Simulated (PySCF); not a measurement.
**C₄H₉Ga: core binding energies at several levels of theory**

How much do the core binding energies of C₄H₉Ga (`[GaH2][CH]1CCC1`) depend on the level of theory, and what does each level cost?

The runs use PySCF 2.14.0, with density-fitted response routines of our own; the level of theory stands in each step. All values are computed, except where a source is named. Atoms count from 0, in the outputs and in this text.

### Step 1. The starting structure

14 atoms, charge 0, multiplicity 1; geometry from: GFN2-xTB. The atoms were then displaced at random by about 0.01 Å, so the start is not that level's minimum.

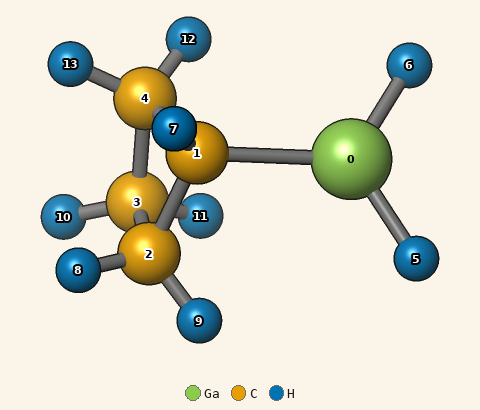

As it starts; gallium green, carbon amber, hydrogen blue, atoms numbered.

### Step 2. Optimising the geometry at PBE0-D3(BJ)/def2-SVP

The job: settings as JSON, then the geometry in Å.

```
{"job": {"xc": "PBE0", "basis": "def2-SVP", "d3": "d3bj", "grid": 1, "shake": 0.01, "kind": "geom"}, "charge": 0, "multiplicity": 1}
Ga     1.964860     0.478220     0.448700
C      0.150540    -0.427200     0.807480
C     -0.286250    -1.138310    -0.499130
C     -0.932480     0.162070    -0.914580
C     -0.960680     0.605390     0.541700
H      3.092730    -0.171890    -0.418200
H      2.218750     2.016010     0.853940
H      0.062980    -1.008180     1.719380
H     -0.973130    -1.943420    -0.298980
H      0.534840    -1.496100    -1.136150
H     -1.939720     0.070970    -1.398470
H     -0.293410     0.787470    -1.512040
H     -0.740930     1.675970     0.725980
H     -1.905260     0.373930     1.072590
```

The run is started by

```sh
$ OMP_NUM_THREADS=1 python probes_run.py task.json out
```

This one command runs all jobs of the session in turn.

The log of the run:

```text
step   0  E = -2081.83513983  max force = 0.046523
step   1  E = -2081.84265832  max force = 0.003585
step   2  E = -2081.84302730  max force = 0.003797
step   3  E = -2081.84323689  max force = 0.003762
step   4  E = -2081.84336389  max force = 0.001931
step   5  E = -2081.84339871  max force = 0.000639
step   6  E = -2081.84340392  max force = 0.000311
optimisation converged
```

It took 55 s on 1 thread of Arm Neoverse V1, shared host; peak memory 0.52 GiB.

The steps of the relaxation:

| step | energy from step 0 (eV) | largest force component (eV/Å) |
| --- | --- | --- |
| 0 | 0.0000 | 2.3923 |
| 1 | -0.2046 | 0.1843 |
| 2 | -0.2146 | 0.1952 |
| 3 | -0.2203 | 0.1934 |
| 4 | -0.2238 | 0.0993 |
| 5 | -0.2247 | 0.0329 |
| 6 | -0.2249 | 0.0160 |

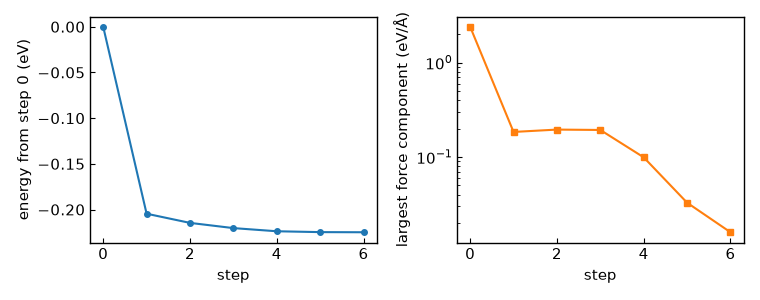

Energy and force, step by step.

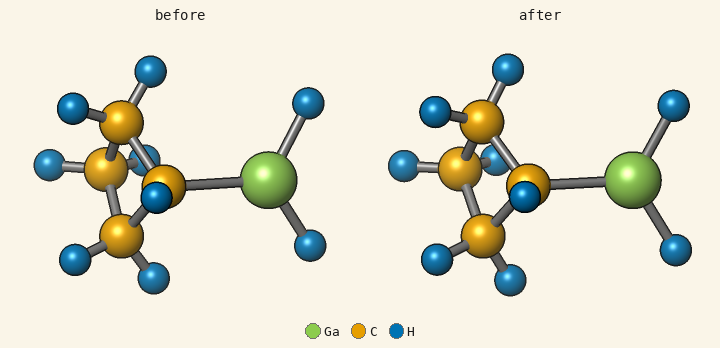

Before and after, at one scale.

Close pairs (by a distance rule), those that changed most:

| bond | before (Å) | after (Å) | change (Å) |
| --- | --- | --- | --- |
| Ga0–C1 | 2.059 | 1.977 | -0.083 |
| Ga0–H6 | 1.610 | 1.578 | -0.032 |
| C2–C3 | 1.510 | 1.540 | +0.029 |
| C3–H11 | 1.075 | 1.103 | +0.028 |
| C2–H8 | 1.077 | 1.103 | +0.026 |
| C1–H7 | 1.085 | 1.107 | +0.022 |
| C3–H10 | 1.121 | 1.101 | -0.021 |
| C3–C4 | 1.523 | 1.540 | +0.017 |

The end geometry stands in the next job.

| at the end point | value |
| --- | --- |
| point group (found at 0.08 Å tolerance) | Cs |
| rotational constants (GHz, main isotopes) | 7.592, 1.799, 1.678 |
| dipole moment (D) | 0.84 |

### Step 3. Core-electron binding energies: SCAN, X2C

The job: settings as JSON, then the geometry in Å.

```
{"job": {"kind": "xps"}, "charge": 0, "multiplicity": 1}
Ga     2.023370     0.459662     0.586583
C      0.213175    -0.328121     0.683269
C     -0.270845    -1.096594    -0.571024
C     -1.051257     0.165300    -0.982322
C     -0.968970     0.651213     0.476403
H      3.198064    -0.326689    -0.114073
H      2.305494     1.867389     1.241243
H      0.193802    -0.902701     1.629200
H     -0.955565    -1.918650    -0.303379
H      0.475909    -1.496656    -1.275931
H     -2.046963     0.037917    -1.433586
H     -0.452752     0.805783    -1.652380
H     -0.810805     1.727013     0.655842
H     -1.857558     0.340376     1.050607
```

Level: delta-SCF UKS SCAN, pcX-2 on the ionised atom, pcseg-1 elsewhere, spin-free X2C.

The log of the run:

```text
ground state, core basis on atom 1 (C), 159 functions
  cycle   1  E = -2097.37113695  |g| = 5.15e-01
  cycle   2  E = -2097.24589572  |g| = 8.45e-01
  cycle   3  E = -2097.44331048  |g| = 8.83e-02
  cycle   4  E = -2097.44521791  |g| = 3.37e-02
  cycle   5  E = -2097.44547930  |g| = 1.33e-02
  cycle   6  E = -2097.44552008  |g| = 2.01e-03
  cycle   7  E = -2097.44552097  |g| = 6.85e-04
  cycle   8  E = -2097.44551787  |g| = 1.36e-04
  E(ground) = -2097.71070596 Eh
hole in C 1s of atom 1
  cycle   1  E = -2086.20349212  |g| = 1.52e+00
  cycle   2  E = -2085.17765890  |g| = 2.05e+00
  cycle   3  E = -2086.74080545  |g| = 3.60e-01
  cycle   4  E = -2086.79335485  |g| = 9.87e-02
  cycle   5  E = -2086.79709562  |g| = 2.80e-02
  cycle   6  E = -2086.79744717  |g| = 1.24e-02
  cycle   7  E = -2086.79752939  |g| = 3.82e-03
  cycle   8  E = -2086.79754174  |g| = 1.62e-03
  cycle   9  E = -2086.79754276  |g| = 6.32e-04
  cycle  10  E = -2086.79754486  |g| = 1.17e-04
  E(ion) = -2087.06141897 Eh   <S^2> = 0.7737   hole on atom = 1.000   binding energy = 289.782 eV
ground state, core basis on atom 2 (C), 159 functions
  cycle   1  E = -2097.44418209  |g| = 5.75e-02
  cycle   2  E = -2097.44413928  |g| = 2.04e-02
  cycle   3  E = -2097.44412507  |g| = 2.17e-02
  cycle   4  E = -2097.44424237  |g| = 1.49e-03
  cycle   5  E = -2097.44424433  |g| = 4.61e-04
  E(ground) = -2097.70958994 Eh
hole in C 1s of atom 2
  cycle   1  E = -2086.20013604  |g| = 1.51e+00
  cycle   2  E = -2085.33166583  |g| = 1.95e+00
  cycle   3  E = -2086.72358757  |g| = 3.46e-01
  cycle   4  E = -2086.77103258  |g| = 9.31e-02
  cycle   5  E = -2086.77393849  |g| = 4.70e-02
  cycle   6  E = -2086.77497774  |g| = 1.10e-02
  cycle   7  E = -2086.77504799  |g| = 4.06e-03
  cycle   8  E = -2086.77506181  |g| = 1.85e-03
  cycle   9  E = -2086.77506271  |g| = 9.71e-04
  cycle  10  E = -2086.77506348  |g| = 2.35e-04
  E(ion) = -2087.03934881 Eh   <S^2> = 0.7708   hole on atom = 1.000   binding energy = 290.352 eV
ground state, core basis on atom 3 (C), 159 functions
  cycle   1  E = -2097.44447545  |g| = 5.84e-02
  cycle   2  E = -2097.44440846  |g| = 2.50e-02
  cycle   3  E = -2097.44444058  |g| = 2.23e-02
  cycle   4  E = -2097.44456586  |g| = 6.51e-04
  cycle   5  E = -2097.44456765  |g| = 1.81e-04
  E(ground) = -2097.70993566 Eh
hole in C 1s of atom 3
  cycle   1  E = -2086.20095404  |g| = 1.51e+00
  cycle   2  E = -2085.45428000  |g| = 1.88e+00
  cycle   3  E = -2086.72669640  |g| = 3.32e-01
  cycle   4  E = -2086.76967356  |g| = 6.85e-02
  cycle   5  E = -2086.77122232  |g| = 2.53e-02
  cycle   6  E = -2086.77149919  |g| = 1.57e-02
  cycle   7  E = -2086.77164031  |g| = 3.61e-03
  cycle   8  E = -2086.77164981  |g| = 1.51e-03
  cycle   9  E = -2086.77165457  |g| = 8.55e-04
  cycle  10  E = -2086.77165567  |g| = 2.61e-04
  E(ion) = -2087.03623658 Eh   <S^2> = 0.7721   hole on atom = 1.000   binding energy = 290.446 eV
```

Run time: 27 s. Hardware: 1 thread of Arm Neoverse V1, shared host; peak memory 0.58 GiB.

Binding energies by hole, beside the orbital energy of the ground state; the difference holds orbital relaxation and, for a density functional, its self-interaction error:

| hole | stands for | environment | ΔSCF (eV) | −ε (eV) | ⟨S²⟩ |
| --- | --- | --- | --- | --- | --- |
| C1s on C1 | C1 | sp3 CH bonded to Ga | 289.78 | 273.6 | 0.774 |
| C1s on C2 | C2, C4 | sp3 CH2 in a ring | 290.35 | 273.6 | 0.771 |
| C1s on C3 | C3 | sp3 CH2 in a ring | 290.45 | 273.6 | 0.772 |

Each hole run stands for the others of its class of like atoms.

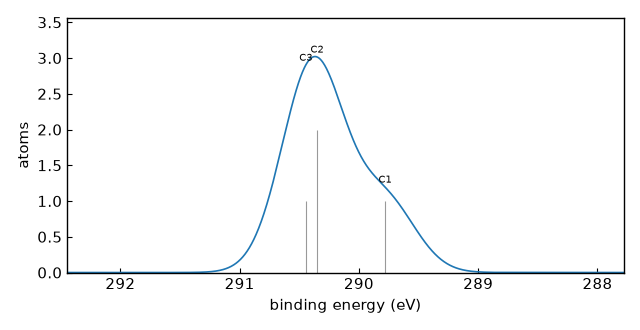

The C1s photoelectron lines, weighted by the number of atoms. Lines are broadened to a width of 0.60 eV (Gaussian).

### Step 4. Core-electron binding energies: B3LYP, X2C

The job, as its differences from that of step 3:

```diff
@@ -1,2 +1,2 @@
-{"job": {"kind": "xps"}, "charge": 0, "multiplicity": 1}
+{"job": {"kind": "xps", "xc": "B3LYP"}, "charge": 0, "multiplicity": 1}
 Ga     2.023370     0.459662     0.586583
```

Method: delta-SCF UKS B3LYP, pcX-2 on the ionised atom, pcseg-1 elsewhere, spin-free X2C.

The log of the run:

```text
ground state, core basis on atom 1 (C), 159 functions
  cycle   1  E = -2097.61514667  |g| = 4.25e-01
  cycle   2  E = -2097.56165418  |g| = 6.21e-01
  cycle   3  E = -2097.66534856  |g| = 5.74e-02
  cycle   4  E = -2097.66616753  |g| = 1.73e-02
  cycle   5  E = -2097.66622828  |g| = 8.08e-03
  cycle   6  E = -2097.66624626  |g| = 1.21e-03
  cycle   7  E = -2097.66624370  |g| = 1.82e-04
  E(ground) = -2097.66942405 Eh
hole in C 1s of atom 1
  cycle   1  E = -2086.43008343  |g| = 1.53e+00
  cycle   2  E = -2085.58994452  |g| = 1.97e+00
  cycle   3  E = -2086.97981580  |g| = 2.88e-01
  cycle   4  E = -2087.01341192  |g| = 6.77e-02
  cycle   5  E = -2087.01527615  |g| = 2.16e-02
  cycle   6  E = -2087.01551230  |g| = 4.07e-03
  cycle   7  E = -2087.01552398  |g| = 1.41e-03
  cycle   8  E = -2087.01552607  |g| = 5.47e-04
  cycle   9  E = -2087.01552601  |g| = 1.40e-04
  E(ion) = -2087.01877837 Eh   <S^2> = 0.7621   hole on atom = 1.000   binding energy = 289.819 eV
ground state, core basis on atom 2 (C), 159 functions
  cycle   1  E = -2097.66532136  |g| = 4.43e-02
  cycle   2  E = -2097.66525952  |g| = 2.44e-02
  cycle   3  E = -2097.66533785  |g| = 1.64e-02
  cycle   4  E = -2097.66540252  |g| = 1.64e-03
  cycle   5  E = -2097.66540456  |g| = 3.41e-04
  E(ground) = -2097.66863336 Eh
hole in C 1s of atom 2
  cycle   1  E = -2086.42511584  |g| = 1.52e+00
  cycle   2  E = -2085.76221688  |g| = 1.85e+00
  cycle   3  E = -2086.95947552  |g| = 2.76e-01
  cycle   4  E = -2086.99033086  |g| = 5.33e-02
  cycle   5  E = -2086.99150473  |g| = 1.89e-02
  cycle   6  E = -2086.99168205  |g| = 4.39e-03
  cycle   7  E = -2086.99169539  |g| = 1.50e-03
  cycle   8  E = -2086.99169581  |g| = 1.02e-03
  cycle   9  E = -2086.99169740  |g| = 2.90e-04
  E(ion) = -2086.99496482 Eh   <S^2> = 0.7611   hole on atom = 1.000   binding energy = 290.445 eV
ground state, core basis on atom 3 (C), 159 functions
  cycle   1  E = -2097.66555169  |g| = 4.26e-02
  cycle   2  E = -2097.66553018  |g| = 1.74e-02
  cycle   3  E = -2097.66554976  |g| = 1.45e-02
  cycle   4  E = -2097.66560006  |g| = 4.93e-04
  cycle   5  E = -2097.66560001  |g| = 1.81e-04
  E(ground) = -2097.66888389 Eh
hole in C 1s of atom 3
  cycle   1  E = -2086.42542909  |g| = 1.52e+00
  cycle   2  E = -2085.84151682  |g| = 1.80e+00
  cycle   3  E = -2086.95853588  |g| = 2.69e-01
  cycle   4  E = -2086.98705777  |g| = 4.83e-02
  cycle   5  E = -2086.98793173  |g| = 2.11e-02
  cycle   6  E = -2086.98817118  |g| = 4.45e-03
  cycle   7  E = -2086.98818423  |g| = 1.61e-03
  cycle   8  E = -2086.98818614  |g| = 1.01e-03
  cycle   9  E = -2086.98818703  |g| = 2.56e-04
  E(ion) = -2086.99153430 Eh   <S^2> = 0.7608   hole on atom = 1.000   binding energy = 290.545 eV
```

Wall time 31 s (1 thread of Arm Neoverse V1, shared host); peak memory 0.66 GiB.

The holes in one table. −ε is the ground-state orbital energy:

| hole | stands for | environment | ΔSCF (eV) | −ε (eV) | ⟨S²⟩ |
| --- | --- | --- | --- | --- | --- |
| C1s on C1 | C1 | sp3 CH bonded to Ga | 289.82 | 276.8 | 0.762 |
| C1s on C2 | C2, C4 | sp3 CH2 in a ring | 290.45 | 276.9 | 0.761 |
| C1s on C3 | C3 | sp3 CH2 in a ring | 290.55 | 277.0 | 0.761 |

Each hole run stands for the others of its class of like atoms.

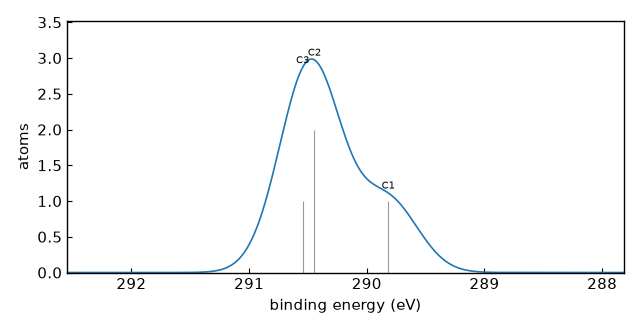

The C1s photoelectron lines, weighted by the number of atoms. Lines are broadened to a width of 0.60 eV (Gaussian).

### Step 5. Core holes by ΔSCF: PBE0, X2C

The job, as its differences from that of step 4:

```diff
@@ -1,2 +1,2 @@
-{"job": {"kind": "xps", "xc": "B3LYP"}, "charge": 0, "multiplicity": 1}
+{"job": {"kind": "xps", "xc": "PBE0"}, "charge": 0, "multiplicity": 1}
 Ga     2.023370     0.459662     0.586583
```

Method: delta-SCF UKS PBE0, pcX-2 on the ionised atom, pcseg-1 elsewhere, spin-free X2C.

The log of the run:

```text
ground state, core basis on atom 1 (C), 159 functions
  cycle   1  E = -2097.11753024  |g| = 3.67e-01
  cycle   2  E = -2097.09228767  |g| = 4.86e-01
  cycle   3  E = -2097.15516224  |g| = 4.51e-02
  cycle   4  E = -2097.15564873  |g| = 1.32e-02
  cycle   5  E = -2097.15568705  |g| = 5.75e-03
  cycle   6  E = -2097.15569555  |g| = 8.84e-04
  cycle   7  E = -2097.15569333  |g| = 1.59e-04
  E(ground) = -2097.15873494 Eh
hole in C 1s of atom 1
  cycle   1  E = -2085.93779498  |g| = 1.53e+00
  cycle   2  E = -2085.26938793  |g| = 1.84e+00
  cycle   3  E = -2086.48814530  |g| = 2.79e-01
  cycle   4  E = -2086.52047553  |g| = 5.89e-02
  cycle   5  E = -2086.52192946  |g| = 1.78e-02
  cycle   6  E = -2086.52209272  |g| = 4.08e-03
  cycle   7  E = -2086.52210617  |g| = 1.57e-03
  cycle   8  E = -2086.52211017  |g| = 6.03e-04
  cycle   9  E = -2086.52210969  |g| = 1.48e-04
  E(ion) = -2086.52522059 Eh   <S^2> = 0.7662   hole on atom = 1.000   binding energy = 289.353 eV
ground state, core basis on atom 2 (C), 159 functions
  cycle   1  E = -2097.15432006  |g| = 6.04e-02
  cycle   2  E = -2097.15426631  |g| = 2.49e-02
  cycle   3  E = -2097.15430819  |g| = 2.10e-02
  cycle   4  E = -2097.15441904  |g| = 1.63e-03
  cycle   5  E = -2097.15442157  |g| = 2.94e-04
  E(ground) = -2097.15751979 Eh
hole in C 1s of atom 2
  cycle   1  E = -2085.93470888  |g| = 1.52e+00
  cycle   2  E = -2085.42856002  |g| = 1.72e+00
  cycle   3  E = -2086.46964725  |g| = 2.67e-01
  cycle   4  E = -2086.49885126  |g| = 4.57e-02
  cycle   5  E = -2086.49975982  |g| = 1.41e-02
  cycle   6  E = -2086.49986210  |g| = 4.22e-03
  cycle   7  E = -2086.49987762  |g| = 1.47e-03
  cycle   8  E = -2086.49987927  |g| = 6.69e-04
  cycle   9  E = -2086.49987977  |g| = 3.60e-04
  E(ion) = -2086.50301282 Eh   <S^2> = 0.7648   hole on atom = 1.000   binding energy = 289.924 eV
ground state, core basis on atom 3 (C), 159 functions
  cycle   1  E = -2097.15462483  |g| = 5.87e-02
  cycle   2  E = -2097.15461426  |g| = 1.65e-02
  cycle   3  E = -2097.15461460  |g| = 1.59e-02
  cycle   4  E = -2097.15467710  |g| = 5.34e-04
  cycle   5  E = -2097.15467669  |g| = 2.10e-04
  E(ground) = -2097.15779495 Eh
hole in C 1s of atom 3
  cycle   1  E = -2085.93532364  |g| = 1.52e+00
  cycle   2  E = -2085.49379240  |g| = 1.68e+00
  cycle   3  E = -2086.46886664  |g| = 2.59e-01
  cycle   4  E = -2086.49584207  |g| = 4.28e-02
  cycle   5  E = -2086.49657138  |g| = 1.77e-02
  cycle   6  E = -2086.49674118  |g| = 4.33e-03
  cycle   7  E = -2086.49675491  |g| = 1.61e-03
  cycle   8  E = -2086.49675751  |g| = 9.80e-04
  cycle   9  E = -2086.49675857  |g| = 2.64e-04
  E(ion) = -2086.49994454 Eh   <S^2> = 0.7644   hole on atom = 1.000   binding energy = 290.015 eV
```

Wall time 31 s (1 thread of Arm Neoverse V1, shared host); peak memory 0.73 GiB.

Binding energies by hole, beside the orbital energy of the ground state; the difference holds orbital relaxation and, for a density functional, its self-interaction error:

| hole | stands for | environment | ΔSCF (eV) | −ε (eV) | ⟨S²⟩ |
| --- | --- | --- | --- | --- | --- |
| C1s on C1 | C1 | sp3 CH bonded to Ga | 289.35 | 278.3 | 0.766 |
| C1s on C2 | C2, C4 | sp3 CH2 in a ring | 289.92 | 278.3 | 0.765 |
| C1s on C3 | C3 | sp3 CH2 in a ring | 290.01 | 278.3 | 0.764 |

Each hole run stands for the others of its class of like atoms.

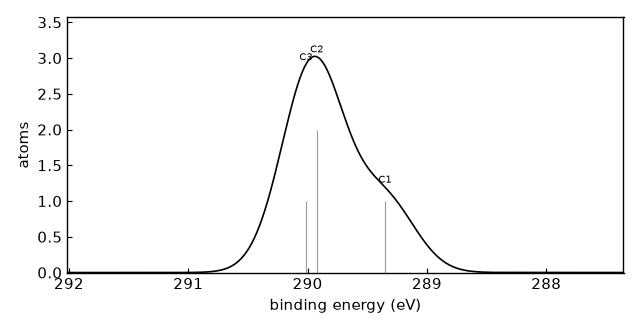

The C1s photoelectron lines, weighted by the number of atoms. Lines are broadened to a width of 0.60 eV (Gaussian).

### Step 6. X-ray photoelectron lines: PBE, X2C

The job, as its differences from that of step 5:

```diff
@@ -1,2 +1,2 @@
-{"job": {"kind": "xps", "xc": "PBE0"}, "charge": 0, "multiplicity": 1}
+{"job": {"kind": "xps", "xc": "PBE"}, "charge": 0, "multiplicity": 1}
 Ga     2.023370     0.459662     0.586583
```

With the program's defaults for keys left out, this is: delta-SCF UKS PBE, pcX-2 on the ionised atom, pcseg-1 elsewhere, spin-free X2C.

The log of the run:

```text
ground state, core basis on atom 1 (C), 159 functions
  cycle   1  E = -2097.00918354  |g| = 5.54e-01
  cycle   2  E = -2096.77298132  |g| = 1.07e+00
  cycle   3  E = -2097.09401364  |g| = 1.05e-01
  cycle   4  E = -2097.09700331  |g| = 3.52e-02
  cycle   5  E = -2097.09726089  |g| = 1.79e-02
  cycle   6  E = -2097.09734050  |g| = 2.66e-03
  cycle   7  E = -2097.09734377  |g| = 5.74e-04
  cycle   8  E = -2097.09734150  |g| = 1.98e-04
  E(ground) = -2097.10142434 Eh
hole in C 1s of atom 1
  cycle   1  E = -2085.88979031  |g| = 1.54e+00
  cycle   2  E = -2084.46273634  |g| = 2.30e+00
  cycle   3  E = -2086.41322707  |g| = 3.70e-01
  cycle   4  E = -2086.46809237  |g| = 1.21e-01
  cycle   5  E = -2086.47474013  |g| = 3.19e-02
  cycle   6  E = -2086.47525053  |g| = 7.69e-03
  cycle   7  E = -2086.47527785  |g| = 2.21e-03
  cycle   8  E = -2086.47528130  |g| = 4.75e-04
  E(ion) = -2086.47946410 Eh   <S^2> = 0.7629   hole on atom = 1.000   binding energy = 289.038 eV
ground state, core basis on atom 2 (C), 159 functions
  cycle   1  E = -2097.09632535  |g| = 7.44e-02
  cycle   2  E = -2097.09611683  |g| = 3.61e-02
  cycle   3  E = -2097.09603313  |g| = 4.01e-02
  cycle   4  E = -2097.09642552  |g| = 3.92e-03
  cycle   5  E = -2097.09643073  |g| = 8.04e-04
  cycle   6  E = -2097.09643346  |g| = 1.04e-04
  E(ground) = -2097.10058614 Eh
hole in C 1s of atom 2
  cycle   1  E = -2085.88833305  |g| = 1.53e+00
  cycle   2  E = -2084.54328921  |g| = 2.24e+00
  cycle   3  E = -2086.39044695  |g| = 3.67e-01
  cycle   4  E = -2086.43918237  |g| = 1.70e-01
  cycle   5  E = -2086.45137972  |g| = 7.91e-02
  cycle   6  E = -2086.45442838  |g| = 8.00e-03
  cycle   7  E = -2086.45446508  |g| = 2.83e-03
  cycle   8  E = -2086.45447298  |g| = 1.32e-03
  cycle   9  E = -2086.45447342  |g| = 2.90e-04
  E(ion) = -2086.45866536 Eh   <S^2> = 0.7618   hole on atom = 1.000   binding energy = 289.581 eV
ground state, core basis on atom 3 (C), 159 functions
  cycle   1  E = -2097.09660511  |g| = 7.29e-02
  cycle   2  E = -2097.09652014  |g| = 2.53e-02
  cycle   3  E = -2097.09642359  |g| = 3.19e-02
  cycle   4  E = -2097.09666648  |g| = 1.12e-03
  cycle   5  E = -2097.09666759  |g| = 4.78e-04
  E(ground) = -2097.10085898 Eh
hole in C 1s of atom 3
  cycle   1  E = -2085.88860620  |g| = 1.53e+00
  cycle   2  E = -2084.63021902  |g| = 2.19e+00
  cycle   3  E = -2086.39542703  |g| = 3.51e-01
  cycle   4  E = -2086.44432042  |g| = 1.16e-01
  cycle   5  E = -2086.44953299  |g| = 5.70e-02
  cycle   6  E = -2086.45107886  |g| = 6.68e-03
  cycle   7  E = -2086.45110134  |g| = 3.08e-03
  cycle   8  E = -2086.45110475  |g| = 1.44e-03
  cycle   9  E = -2086.45110504  |g| = 2.63e-04
  E(ion) = -2086.45538368 Eh   <S^2> = 0.7615   hole on atom = 1.000   binding energy = 289.678 eV
```

Wall time 16 s (1 thread of Arm Neoverse V1, shared host); peak memory 0.52 GiB.

The holes in one table. −ε is the ground-state orbital energy:

| hole | stands for | environment | ΔSCF (eV) | −ε (eV) | ⟨S²⟩ |
| --- | --- | --- | --- | --- | --- |
| C1s on C1 | C1 | sp3 CH bonded to Ga | 289.04 | 269.1 | 0.763 |
| C1s on C2 | C2, C4 | sp3 CH2 in a ring | 289.58 | 269.1 | 0.762 |
| C1s on C3 | C3 | sp3 CH2 in a ring | 289.68 | 269.1 | 0.762 |

Each hole run stands for the others of its class of like atoms.

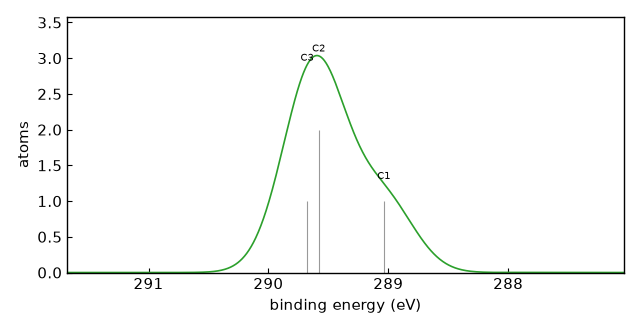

The C1s photoelectron lines, weighted by the number of atoms. Lines are broadened to a width of 0.60 eV (Gaussian).

(Part 1 of 2 ends here.)
